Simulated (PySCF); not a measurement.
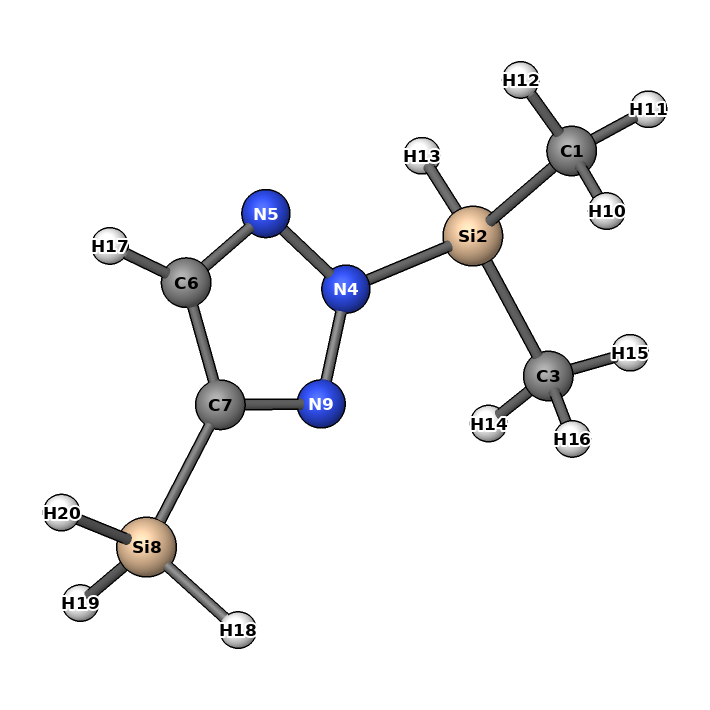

The questions are on ESP-fitted charges. The computed structure is the end point of a GFN2-xTB optimisation. No frequency run is at hand to confirm it as a minimum. Properties computed with PBE0/pcSseg-1, gas phase (PySCF 2.14.0).

List the ESP-fitted charges.

```csv
atom,value (e)
C1,−0.57
Si2,0.71
C3,−0.68
N4,0.51
N5,−0.59
C6,0.16
C7,−0.05
Si8,0.32
N9,−0.46
H10,0.14
H11,0.14
H12,0.13
H13,−0.16
H14,0.16
H15,0.18
H16,0.16
H17,0.12
H18,−0.05
H19,−0.07
H20,−0.10
```

The geometry is semi-empirical. Around Si such bond lengths and angles can be off by a tenth of an ångström or more and by several degrees, and values that hang on the shape move with them.

Timing: the PBE0/pcSseg-1 NMR shielding run behind this (20 atoms in its input) needed 2 min of wall time on one thread (processor not recorded).
